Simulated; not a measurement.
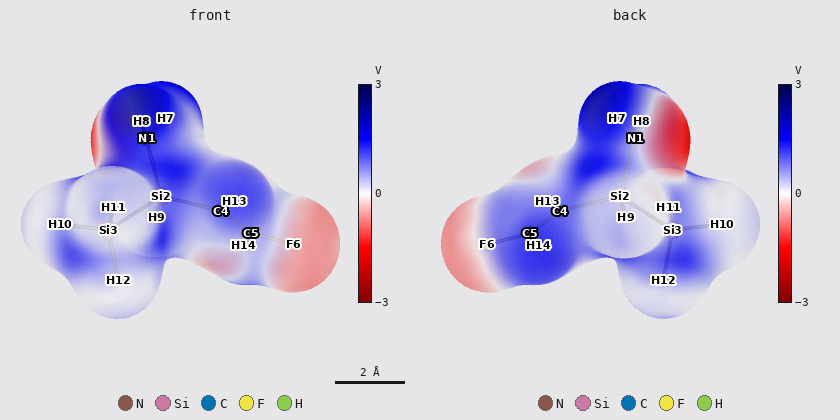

Figure. C$_{2}$H$_{8}$FNSi$_{2}$ (SMILES N[SiH]([SiH3])C=CF). The electrostatic potential painted on the density surface at 0.004 e/bohr³, seen from the front and from behind; the colour scale runs from red (negative) to blue (positive).

Method: RKS PBE/def2-SVP.

The calculation's input:

```
crystal:
  periodic: [false, false, false]
  atoms:
    - { symbol: "N", position_ang: [-1.782, -0.7076, -0.5234] }
    - { symbol: Si, position_ang: [-0.1512, -0.5546, -0.2872] }
    - { symbol: Si, position_ang: [0.5833, -1.6041, 1.6336] }
    - { symbol: C, position_ang: [0.3304, 1.2385, -0.2588] }
    - { symbol: C, position_ang: [0.6644, 1.9338, -1.323] }
    - { symbol: F, position_ang: [0.9393, 3.2679, -1.1854] }
    - { symbol: H, position_ang: [-1.95373, -1.3952, -1.29747] }
    - { symbol: H, position_ang: [-2.20496, -1.21701, 0.28552] }
    - { symbol: H, position_ang: [0.4705, -1.1452, -1.4448] }
    - { symbol: H, position_ang: [0.2997, -3.0584, 1.6573] }
    - { symbol: H, position_ang: [-0.0393, -0.9856, 2.8598] }
    - { symbol: H, position_ang: [2.1089, -1.432, 1.7953] }
    - { symbol: H, position_ang: [0.1042, 1.748, 0.6893] }
    - { symbol: H, position_ang: [0.7914, 1.6163, -2.3046] }
basis:
  gaussian: { orbitals: def2-SVP }
hamiltonian:
  xc: pbe
relax:
  f_tol: 0.015
  max_steps: 40
output:
  orbitals: {}
```

Launched as:

```sh
dft run input.yaml --threads 2 --pin off --max-ram 3072MiB --backend cpu --events-out ev --progress --plain --runs-dir out
```

The fields are those of the relaxed geometry.

Where is the surface potential most negative and most positive?

The most negative region (about −1.5 V, or −35 kcal/mol for a unit charge) lies over N1, the most positive (about +2.2 V, or +51 kcal/mol for a unit charge) over H7 and H8. N1 is a likely acceptor of a hydrogen bond.

Run time: the PBE/def2-SVP relaxation behind this (14 atoms in its input) took 79 s of wall time on 2 threads of Arm Neoverse V1, with a peak memory of 0.18 GiB. The host was shared, so the time is rough. The program was a development build.
